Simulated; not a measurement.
**How many bands does the GW gap of Na2CaMgP2O8 (P-3m1) need?**

How do accuracy and time trade against each other in G0W0 on Na2CaMgP2O8 (P-3m1)?

Method: G0W0 on LDA, plane waves, PAW.

## (1) Starting point

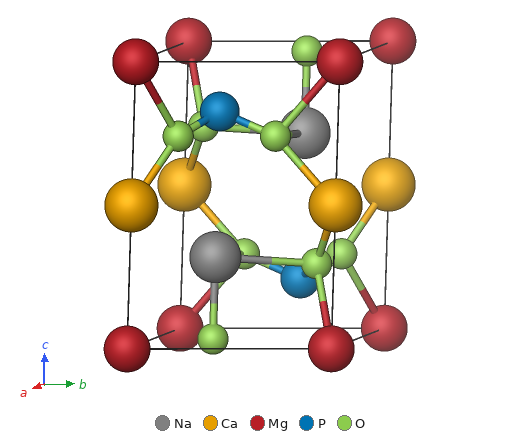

The cell as given, slightly off an axis (sodium grey, calcium orange, magnesium red, phosphorus blue, oxygen green). Bonds to atoms that aren't drawn are left out. Some periodic images of atoms are drawn too.

Geometry: measured cell, ions relaxed with LDA. The runs that relaxed it are not among those shown. The default PAW set here is soft_2. Its files were made with PBE.

## (2) 133 empty bands, screening to 48 eV

Now the one-shot GW correction: screening in the RPA, then the self-energy of the levels asked for.

Input file input.yaml:

```yaml
crystal:
  lattice:
    - [5.309, 0.0, 0.0]
    - [-2.6545, 4.5977288687, 0.0]
    - [0.0, 0.0, 7.237]
  atoms:
    - { symbol: Na, position: [0.3333333333, 0.6666666667, 0.7042996018] }
    - { symbol: Na, position: [0.6666666667, 0.3333333333, 0.2957003982] }
    - { symbol: Ca, position: [0.0, 0.0, 0.5] }
    - { symbol: Mg, position: [0.0, 0.0, 0.0] }
    - { symbol: P, position: [0.3333333333, 0.6666666667, 0.1970762484] }
    - { symbol: P, position: [0.6666666667, 0.3333333333, 0.8029237516] }
    - { symbol: O, position: [0.3333333333, 0.6666666667, -0.0106699007] }
    - { symbol: O, position: [0.6666666667, 0.3333333333, 1.0106699007] }
    - { symbol: O, position: [0.174395379, 0.825604621, 0.271664958] }
    - { symbol: O, position: [0.174395379, 0.3487907579, 0.271664958] }
    - { symbol: O, position: [0.6512092421, 0.825604621, 0.271664958] }
    - { symbol: O, position: [0.825604621, 0.174395379, 0.728335042] }
    - { symbol: O, position: [0.3487907579, 0.174395379, 0.728335042] }
    - { symbol: O, position: [0.825604621, 0.6512092421, 0.728335042] }
kpoints:
  mp_grid: { grid: [6, 6, 2] }
hamiltonian:
  xc: lda
scf:
  occupations: { method: fixed }
gw:
  n_empty_bands: 133
  ecut_chi: 48
  qp_bands: [v4, c4]
  qp_kpoints: band_edges
  screening: { model: contour_deformation }
```

Command:

```console
> dft run input.yaml --threads 3 --pin off --max-ram 92160MiB --backend cuda --events-out ev --progress --plain --runs-dir out --devices 1 --max-vram 13GiB  # rebuilt from the run's record
```

Numbers of over 12 decimals in the logs are rounded to 6 here.

Output:

```text
GPUs: using 1 of 1 available (devices: 1).
Engine: dft, x86_64-unknown-linux-gnu
Pseudopotentials: kind: paw
Pseudopotential: Na, paw, valence charge 9, recommended cutoff 420 eV (normal), Na.paw
Pseudopotential: Ca, paw, valence charge 10, recommended cutoff 420 eV (normal), Ca.paw
Pseudopotential: Mg, paw, valence charge 10, recommended cutoff 420 eV (normal), Mg.paw
Pseudopotential: P, paw, valence charge 5, recommended cutoff 420 eV (normal), P.paw
Pseudopotential: O, paw, valence charge 6, recommended cutoff 420 eV (normal), O.paw
Functional definition: SPW92
  exchange = slater_x
  correlation = pw_c
device memory: the entry about to start is reckoned to put 3.2 GiB on a device that reports 47.0 GiB free (of which the cap on the GPU budget leaves the run 13.0 GiB)
GPU FFT provider: cuFFT
GPU libraries: cuBLAS 13.8.2, cuFFT 12.4.0, cuSOLVER 12.3.4
Crystal: 14 atoms, lattice volume = 176.650 Å³
Basis set: ecut = 420 eV, 3439 PW (Γ)
Bands: 62, of which v1, the nominal top of the filled ones, is band 48 counted from 1 (47 counted from 0)
Symmetry: 12 space group operations
Space group: P-3m1 (ITA 164), of the structure as read, at distance tolerance 5.6e-5 Å
k-points: 14 of 72
Non-local potential: Na, projectors of the file, l = 0: 3, l = 1: 2, l = 2: 1
Non-local potential: Ca, projectors of the file, l = 0: 3, l = 1: 2, l = 2: 2
Non-local potential: Mg, projectors of the file, l = 0: 3, l = 1: 2, l = 2: 1
Non-local potential: P, projectors of the file, l = 0: 2, l = 1: 2, l = 2: 2
Non-local potential: O, projectors of the file, l = 0: 2, l = 1: 2, l = 2: 1
PAW form: soft (Blöchl's): semilocal exchange-correlation on the pseudo side does not see the compensation charge
PAW frozen core: Na, regenerated for the run's functional, and the local potential with it (the file was generated under x = pbe(κ = 0.804, μ = 0.219515), c = pbe(β = 0.066725))
PAW frozen core: Ca, regenerated for the run's functional, and the local potential with it (the file was generated under x = pbe(κ = 0.804, μ = 0.219515), c = pbe(β = 0.066725))
PAW frozen core: Mg, regenerated for the run's functional, and the local potential with it (the file was generated under x = pbe(κ = 0.804, μ = 0.219515), c = pbe(β = 0.066725))
PAW frozen core: P, regenerated for the run's functional, and the local potential with it (the file was generated under x = pbe(κ = 0.804, μ = 0.219515), c = pbe(β = 0.066725))
PAW frozen core: O, regenerated for the run's functional, and the local potential with it (the file was generated under x = pbe(κ = 0.804, μ = 0.219515), c = pbe(β = 0.066725))
PAW one-centre angular grid: Na, 110 points (default); XC on 64 Gauss nodes
PAW one-centre angular grid: Ca, 110 points (default); XC on 64 Gauss nodes
PAW one-centre angular grid: Mg, 110 points (default); XC on 64 Gauss nodes
PAW one-centre angular grid: P, 110 points (default); XC on 64 Gauss nodes
PAW one-centre angular grid: O, 110 points (default); XC on 64 Gauss nodes
Initial density: superposition of atomic densities (neutral atoms: chi_scale 0, normalization atom), corrected by the library's trained network
Initial wavefunctions: pseudopotential atomic-orbital guess
GPU buffer pool allocated for 64800 grid points (all kernels)
GPU transforms: local potential and band sums: pruned to the plane-wave sphere, on 36×36×50
Functional: x = slater, c = lda
SCF iter   1: F=—  HF=-12515.358380 eV  |F-HF|=—  |Δ(HF+E_count)|=         —  Δρ=1.40e-2  dr2=3.00e-1  ethr=1.77e-3  ⟨swp⟩=5.3  Hψ=3428  notcnv=0  defer=166
preconditioner: auto → Resta (q_TF=auto, 2.465 Å⁻¹)  ε∞=3.1  [insulator: Δε(μ)=2.824 eV  Ē_g=17.445 eV  n_scr=40 (ndim 8)  ℏωp=25.3 eV  f_vac=0.067  ε∞_Penn≈3.1]
SCF iter   2: F=—  HF=-12515.270106 eV  |F-HF|=—  |Δ(HF+E_count)|=   8.83e-2  Δρ=3.89e-3  dr2=1.36e-2  ethr=3.13e-4  ⟨swp⟩=2.5  Hψ=1398  notcnv=0  defer=168
SCF iter   3: F=—  HF=-12515.265890 eV  |F-HF|=—  |Δ(HF+E_count)|=   4.22e-3  Δρ=1.67e-3  dr2=4.10e-3  ethr=1.42e-5  ⟨swp⟩=2.9  Hψ=1315  notcnv=0  defer=166
SCF iter   4: F=—  HF=-12515.264754 eV  |F-HF|=—  |Δ(HF+E_count)|=   1.14e-3  Δρ=2.97e-4  dr2=1.11e-4  ethr=4.27e-6  ⟨swp⟩=2.2  Hψ=1107  notcnv=0  defer=166
SCF iter   5: F=—  HF=-12515.264752 eV  |F-HF|=—  |Δ(HF+E_count)|=   2.31e-6  Δρ=9.92e-5  dr2=1.31e-5  ethr=1.16e-7  ⟨swp⟩=2.0  Hψ=1384  notcnv=0  defer=163
SCF iter   6: F=—  HF=-12515.264752 eV  |F-HF|=—  |Δ(HF+E_count)|=   4.45e-7  Δρ=6.03e-5  dr2=5.18e-6  ethr=1.36e-8  ⟨swp⟩=2.1  Hψ=1255  notcnv=0  defer=165
SCF iter   7: F=—  HF=-12515.264751 eV  |F-HF|=—  |Δ(HF+E_count)|=   8.63e-7  Δρ=1.14e-5  dr2=2.24e-7  ethr=5.40e-9  ⟨swp⟩=2.0  Hψ=1120  notcnv=0  defer=165
SCF iter   8: F=-12515.264751 eV  HF=-12515.264751 eV  |F-HF|=2.36e-9  |Δ(HF+E_count)|=   4.60e-9  Δρ=2.98e-6  dr2=1.73e-8  ethr=1.04e-10  ⟨swp⟩=19.5  Hψ=5915  notcnv=0
SCF 1 converged in 8 iterations: F = -12515.264751 eV  dr2 = 1.73e-8
  greatest PAW one-centre occupation: 1.000 electrons in one spin orbital (limit 2), on the Mg atom at site 3 (counted from 0), in its partial waves of l = 0
[...]
Harris-Foulkes:  -12515.264751 eV  (|F-HF|=2.36e-9)
Internal energy: -12515.264751 eV  (E = F + TS)
E sigma→0 (E₀):  -12515.264751 eV
Fermi energy:    4.392538 eV
--- Per-component energies (eV) ---
  E_band       = -1038.421565
  E_kinetic    = 2165.160868
  E_local      = -7861.171653  (includes V_loc(G=0)·N_el)
  E_nonlocal   = 859.792587
  E_hartree    = 2737.824702
  E_xc         = -950.510079
  E_vxc        = -1184.715756  (∫ρ·V_xc dr)
  E_paw        = -3838.634163  (= ΣΔE_a)
  E_vpaw       = -493.153173  (= ΣTr[D̂ρ^β])
  E_aug_tail   = 0.020307  (compensation charges beyond the density's cutoff)
  E_ewald      = -5629.472820
  E_core_change = 1.725500  (= ΣΔE_core)
  E_smearing   = -0.000000  (= −TS)
  E_closure    = 0.000000  (closes the sum)
  Σ components = -12515.264751   (vs F -12515.264751, Δ=0.00e0)
--- Band table (eV; the first three rows and the last of 14) ---
  k-point 0: bands = [... 44 lower, 4.2921, 4.3519, 4.3538, 4.3538, 7.4214, 9.7488, 10.6869, 10.6869, ... 10 higher]
  k-point 1: bands = [... 44 lower, 4.3046, 4.3120, 4.3120, 4.3396, 8.4520, 8.7163, 10.5366, 10.5366, ... 10 higher]
  k-point 2: bands = [... 44 lower, 4.1192, 4.1751, 4.2325, 4.3925, 7.7578, 9.9234, 10.5137, 10.8332, ... 10 higher]
  k-point 13: bands = [... 44 lower, 4.0215, 4.0286, 4.0286, 4.1003, 9.7086, 10.1246, 10.1246, 10.8679, ... 10 higher]
--- G₀W₀: contour deformation, 6 samples at zero and on the imaginary axis and 2 off it, 72 q-points, 133 empty bands' worth ---
  eigenvalues of the whole cell's RPA ε∞ on this k-mesh (on a slab, of 1 + 4πα/V) = 2.7130, 2.7130, 2.7797; static W/v taken at q = 0 is 0.362380
  bands read: the sum over 181 bands ends inside a degenerate multiplet in 2 slots, whose members it reads at an even weight; the widest, k=1: bands 181 to 182 (counted from 1) at 1/2 each
  gw.qp_kpoints: band_edges: 14 of 14 stored k-points solved, in 1 pass; an edge of the gap read off the rows below is read off those points alone
  `?` marks the rows in doubt; gw_qp.tsv's column doubts and the gw_qp event give each row's grounds
    ik  band        ε_KS         Σx   Σc(E_QP)       V_xc       Z   E_QP_lin       E_QP  E_QP is
     0    45      4.2921   -26.4826     4.6554   -20.9529  0.7881     3.4084     3.4178  root
     0    46      4.3519   -26.5967     4.6596   -21.0765  0.7882     3.4823     3.4913  root
     0    47      4.3538   -26.0217     4.5445   -20.5776  0.7860     3.4434     3.4542  root
     0    48      4.3538   -26.0217     4.5445   -20.5776  0.7860     3.4434     3.4542  root
     0    49      7.4214    -6.1159    -3.2663   -10.7645  0.8573     8.8191     8.8037  root
     0    50      9.7488    -7.2970    -3.6238   -12.9512  0.8369    11.8281    11.7792  root
     0    51     10.6869    -7.1082    -4.2506   -14.0416  0.8348    13.4743    13.3697  root ?
     0    52     10.6869    -7.1082    -4.2506   -14.0416  0.8348    13.4743    13.3697  root ?
     1    45      4.3046   -26.5078     4.6554   -20.9802  0.7881     3.4231     3.4324  root
     1    46      4.3120   -25.9364     4.5372   -20.5082  0.7855     3.4105     3.4211  root
     1    47      4.3120   -25.9364     4.5372   -20.5082  0.7855     3.4105     3.4211  root
     1    48      4.3396   -26.5700     4.6595   -21.0472  0.7882     3.4671     3.4762  root
     1    49      8.4520    -7.4407    -3.3249   -12.3701  0.8438    10.0805    10.0565  root
     1    50      8.7163    -6.9186    -3.1703   -11.7439  0.8495    10.3967    10.3713  root
     1    51     10.5366    -6.5563    -4.1901   -13.3181  0.8386    13.1983    13.1083  root
     1    52     10.5366    -6.5563    -4.1901   -13.3181  0.8386    13.1983    13.1083  root
     2    45      4.1192   -26.1489     4.6096   -20.6463  0.7871     3.2160     3.2262  root
     2    46      4.1751   -26.2168     4.6122   -20.7128  0.7873     3.2732     3.2833  root
     2    47      4.2325   -25.7397     4.5219   -20.2982  0.7854     3.3014     3.3130  root
     2    48      4.3925   -26.2310     4.5866   -20.7617  0.7863     3.4997     3.5099  root
     2    49      7.7578    -6.4485    -3.2215   -11.1098  0.8541     9.2149     9.1976  root
     2    50      9.9234    -7.4484    -3.6020   -13.0619  0.8347    11.9844    11.9349  root
     2    51     10.5137    -6.7305    -4.0619   -13.2805  0.8383    13.0855    13.0018  root
     2    52     10.8332    -7.2498    -4.2974   -14.2745  0.8329    13.6714    13.5605  root ?
     3    45      4.1275   -26.1664     4.6192   -20.6488  0.7870     3.2189     3.2292  root
     3    46      4.1896   -26.2949     4.6429   -20.7634  0.7873     3.2911     3.3011  root
     3    47      4.2683   -25.8890     4.5477   -20.4377  0.7850     3.3537     3.3648  root
[...]
4    52     11.1639    -7.6419    -4.4622   -14.9790  0.8282    14.1740    14.0388  root ?
[...]
5    52     11.1195    -7.4746    -4.4218   -14.7214  0.8294    14.0718    13.9444  root ?
[...]
6    52     11.3061    -7.8391    -4.3482   -14.8793  0.8260    14.1131    13.9981  root ?
[...]
8    52     11.0423    -7.3892    -4.3455   -14.4769  0.8311    13.8994    13.7845  root ?
[...]
9    52     10.9910    -7.2729    -4.3475   -14.3674  0.8320    13.8526    13.7379  root ?
[...]
10    52     11.3172    -7.7366    -4.2780   -14.6159  0.8272    14.0216    13.9186  root ?
[...]
11    52     11.1589    -7.1926    -4.3164   -14.1284  0.8315    13.8828    13.7783  root ?
[...]
12    52     11.2476    -8.0080    -4.2049   -14.7725  0.8240    13.9106    13.8071  root ?
    13    45      4.0215   -25.7578     4.5773   -20.2436  0.7843     3.0724     3.0846  root
    13    46      4.0286   -25.5433     4.5351   -20.0727  0.7843     3.0810     3.0932  root
    13    47      4.0286   -25.5433     4.5351   -20.0727  0.7843     3.0810     3.0932  root
    13    48      4.1003   -25.6350     4.6043   -20.0768  0.7821     3.1332     3.1465  root
    13    49      9.7086    -7.9073    -3.4605   -13.1972  0.8297    11.5790    11.5380  root
    13    50     10.1246    -6.1051    -3.5503   -11.5556  0.8449    12.0669    12.0248  root
    13    51     10.1246    -6.1051    -3.5503   -11.5556  0.8449    12.0669    12.0248  root
    13    52     10.8679    -6.7255    -4.1727   -13.3033  0.8346    13.3558    13.2731  root
[key lines of the parts left out:]
SCF converged after 8 iterations
Free energy (F): -12515.264751 eV
```

Run time: 32 s. Hardware: 1 × NVIDIA H100 80GB HBM3 (shared by 6 runs) with 3 threads of AMD EPYC 7R13 (Zen 3), shared host; peak memory 1.3 GiB; 57 s of CPU time.

This step gave:

* bands summed: 181
* RPA ε∞ on this mesh (eigenvalues): 2.713, 2.713, 2.780
* plane waves in the screening matrix: 123
* q-points in the mesh: 72
* G0W0 gap on the mesh: 5.294 eV
* k of the valence top: 0, 0.1667, 0
* k of the conduction bottom: 0, 0, 0
* starting gap on the mesh: 3.029 eV
* Z at the valence top: 0.7863
* Z at the conduction bottom: 0.8573
* least direct G0W0 gap on the computed points: 5.312 eV

The gap on the mesh goes from 3.03 eV to 5.29 eV, a correction of +2.26 eV. Between the two edge states, bare exchange in place of the xc potential would open the gap by 10.12 eV, and correlation takes back 7.85 eV.

## (3) 377 empty bands, screening to 96 eV

Another rung: the empty bands reach about as high as the screening cutoff, so the two stay in balance.

input.yaml, as its differences from that of step 2:

```diff
@@ -27,4 +27,4 @@
 gw:
-  n_empty_bands: 133
-  ecut_chi: 48
+  n_empty_bands: 377
+  ecut_chi: 96
   qp_bands: [v4, c4]
```

Output:

```text
GPUs: using 1 of 1 available (devices: 1).
[...]
GPU FFT provider: cuFFT
GPU libraries: cuBLAS 13.8.2, cuFFT 12.4.0, cuSOLVER 12.3.4
Crystal: 14 atoms, lattice volume = 176.650 Å³
Basis set: ecut = 420 eV, 3439 PW (Γ)
Bands: 62, of which v1, the nominal top of the filled ones, is band 48 counted from 1 (47 counted from 0)
Symmetry: 12 space group operations
[...]
k-points: 14 of 72
[...]
GPU buffer pool allocated for 64800 grid points (all kernels)
[...]
SCF iter   1: F=—  HF=-12515.358380 eV  |F-HF|=—  |Δ(HF+E_count)|=         —  Δρ=1.40e-2  dr2=3.00e-1  ethr=1.77e-3  ⟨swp⟩=5.3  Hψ=3428  notcnv=0  defer=166
[...]
SCF iter   8: F=-12515.264751 eV  HF=-12515.264751 eV  |F-HF|=2.36e-9  |Δ(HF+E_count)|=   4.60e-9  Δρ=2.98e-6  dr2=1.73e-8  ethr=1.04e-10  ⟨swp⟩=19.5  Hψ=5915  notcnv=0
SCF 1 converged in 8 iterations: F = -12515.264751 eV  dr2 = 1.73e-8
[...]
NSCF: frozen V_eff on 14 k-points
[...]
G₀W₀ screening: q 1/14
[... further progress lines ...]
SCF converged after 8 iterations
Free energy (F): -12515.264751 eV
[...]
Internal energy: -12515.264751 eV  (E = F + TS)
E sigma→0 (E₀):  -12515.264751 eV
Fermi energy:    4.392538 eV
[...]
--- Band table (eV; the first three rows and the last of 14) ---
  k-point 0: bands = [... 44 lower, 4.2921, 4.3519, 4.3538, 4.3538, 7.4214, 9.7488, 10.6869, 10.6869, ... 10 higher]
  k-point 1: bands = [... 44 lower, 4.3046, 4.3120, 4.3120, 4.3396, 8.4520, 8.7163, 10.5366, 10.5366, ... 10 higher]
  k-point 2: bands = [... 44 lower, 4.1192, 4.1751, 4.2325, 4.3925, 7.7578, 9.9234, 10.5137, 10.8332, ... 10 higher]
  k-point 13: bands = [... 44 lower, 4.0215, 4.0286, 4.0286, 4.1003, 9.7086, 10.1246, 10.1246, 10.8679, ... 10 higher]
[...]
0    45      4.2921   -26.4826     4.4790   -20.9529  0.7795     3.2281     3.2414  root
     0    46      4.3519   -26.5967     4.4822   -21.0765  0.7795     3.3010     3.3139  root
     0    47      4.3538   -26.0217     4.3711   -20.5776  0.7771     3.2655     3.2808  root
     0    48      4.3538   -26.0217     4.3711   -20.5776  0.7771     3.2655     3.2808  root
     0    49      7.4214    -6.1159    -3.3812   -10.7645  0.8552     8.7011     8.6888  root
     0    50      9.7488    -7.2970    -3.8650   -12.9512  0.8337    11.5739    11.5380  root
     0    51     10.6869    -7.1082    -4.5344   -14.0416  0.8316    13.1632    13.0859  root
     0    52     10.6869    -7.1082    -4.5344   -14.0416  0.8316    13.1632    13.0859  root
[...]
13    49      9.7086    -7.9073    -3.6803   -13.1972  0.8266    11.3481    11.3181  root
    13    50     10.1246    -6.1051    -3.7395   -11.5556  0.8425    11.8679    11.8356  root
    13    51     10.1246    -6.1051    -3.7395   -11.5556  0.8425    11.8679    11.8356  root
    13    52     10.8679    -6.7255    -4.4218   -13.3033  0.8317    13.0864    13.0240  root
```

The job ended after 56 s (1 × NVIDIA H100 80GB HBM3 (shared by 6 runs) with 3 threads; peak memory 1.9 GiB; 91 s of CPU time).

Numbers from this step:

```yaml
bands_summed: 425
rpa_eps_infinity_on_this_mesh_eigenvalues: 2.706, 2.706, 2.773
plane_waves_in_the_screening_matrix: 401
q_points_in_the_mesh: 72
g0w0_gap_on_the_mesh: 5.354 eV
k_of_the_valence_top: 0, 0.1667, 0
k_of_the_conduction_bottom: 0, 0, 0
starting_gap_on_the_mesh: 3.029 eV
z_at_the_valence_top: 0.7774
z_at_the_conduction_bottom: 0.8552
least_direct_g0w0_gap_on_the_computed_points: 5.375 eV
```

Against the run with 6×6×2 mesh, 133 empty bands, screening to 48 eV, the gap moves by +0.06 eV.

## (4) 811 empty bands, screening to 160 eV

input.yaml, as its differences from that of step 3:

```diff
@@ -27,4 +27,4 @@
 gw:
-  n_empty_bands: 377
-  ecut_chi: 96
+  n_empty_bands: 811
+  ecut_chi: 160.0
   qp_bands: [v4, c4]
```

Output:

```text
GPUs: using 1 of 1 available (devices: 1).
[...]
GPU FFT provider: cuFFT
GPU libraries: cuBLAS 13.8.2, cuFFT 12.4.0, cuSOLVER 12.3.4
Crystal: 14 atoms, lattice volume = 176.650 Å³
Basis set: ecut = 420 eV, 3439 PW (Γ)
Bands: 62, of which v1, the nominal top of the filled ones, is band 48 counted from 1 (47 counted from 0)
Symmetry: 12 space group operations
[...]
k-points: 14 of 72
[...]
0    52     10.6869    -7.1082    -4.6544   -14.0416  0.8308    13.0332    12.9659  root
[...]
13    49      9.7086    -7.9073    -3.7816   -13.1972  0.8255    11.2424    11.2168  root
    13    50     10.1246    -6.1051    -3.8228   -11.5556  0.8418    11.7808    11.7523  root
    13    51     10.1246    -6.1051    -3.8228   -11.5556  0.8418    11.7808    11.7523  root
    13    52     10.8679    -6.7255    -4.5152   -13.3033  0.8312    12.9863    12.9305  root
[key lines of the parts left out:]
SCF converged after 8 iterations
Free energy (F): -12515.264751 eV
Fermi energy:    4.392538 eV
```

It took 2.1 min on 1 × NVIDIA H100 80GB HBM3 (shared by 6 runs) with 3 threads; peak memory 3.5 GiB; 3.2 min of CPU time.

Numbers from this step:

```
bands summed                                 : 859
RPA ε∞ on this mesh (eigenvalues)            : 2.688, 2.688, 2.757
plane waves in the screening matrix          : 807
G0W0 gap on the mesh                         : 5.586 eV
k of the valence top                         : 0, 0.1667, 0
k of the conduction bottom                   : 0, 0, 0
starting gap on the mesh                     : 3.029 eV
least direct G0W0 gap on the computed points : 5.614 eV
```

Against the run with 6×6×2 mesh, 377 empty bands, screening to 96 eV, the gap moves by +0.23 eV.

[end of part 1 of 2]

[Paths, hosts, dates, memory and timing lines, banners, echoed tables and standing remarks are left out of the program output.]

[Logs are printed without paths, hosts, clocks, repeated set-up lines and the standing remarks that a program may print on its own settings, such as how far it seeks lower states.]

[Runs of the session that timed out or met a known fault of the program may be left out.]

[Cells called generated may have been cut or substituted from an entry of the Crystallography Open Database or the Materials Project.]

[Hosts, paths, dates, database ids (printed as entryN), source tags and the programs' standing remarks are cut or masked in the printed files.]
